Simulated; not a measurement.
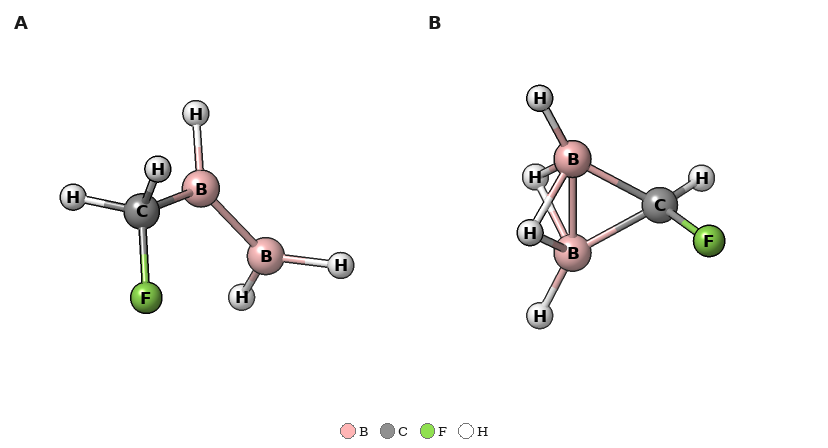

2 stationary structures of one formula. Geometries: PBE0-D4/def2-TZVP. Electronic energies: r2SCAN-D4/def2-TZVPP, without zero-point energy. No frequency run is at hand to confirm each as a minimum. Each is one conformer, not always the lowest.

Question: Which is lowest in energy, and by how much?

Answer: B is lowest; A lies 3.8 kcal/mol above it.

Give E(B) − E(A) in kcal/mol at these levels too: RHF-CCSD(T) (frozen core)/def2-TZVPP; PBE0-D4/def2-TZVPP; r2SCAN-D4/def2-TZVPP; PBE0-D4/def2-TZVP; PBE-D4/def2-TZVPP; ωB97M-V/def2-TZVPP; B3LYP-D4/def2-TZVPP.

```csv
level,E(B) − E(A) (kcal/mol)
RHF-CCSD(T) (frozen core)/def2-TZVPP,+0.2
PBE0-D4/def2-TZVPP,−4.8
r2SCAN-D4/def2-TZVPP,−3.8
PBE0-D4/def2-TZVP,−4.8
PBE-D4/def2-TZVPP,−6.5
ωB97M-V/def2-TZVPP,−1.3
B3LYP-D4/def2-TZVPP,+3.4
```

Cost: 14 timed runs behind this (inputs of 9 atoms) took 1.4 to 43 s of wall time each (median 2.9 s), on 2 threads of Arm Neoverse V2. The hosts were shared, so the times are rough. The program was a development build.
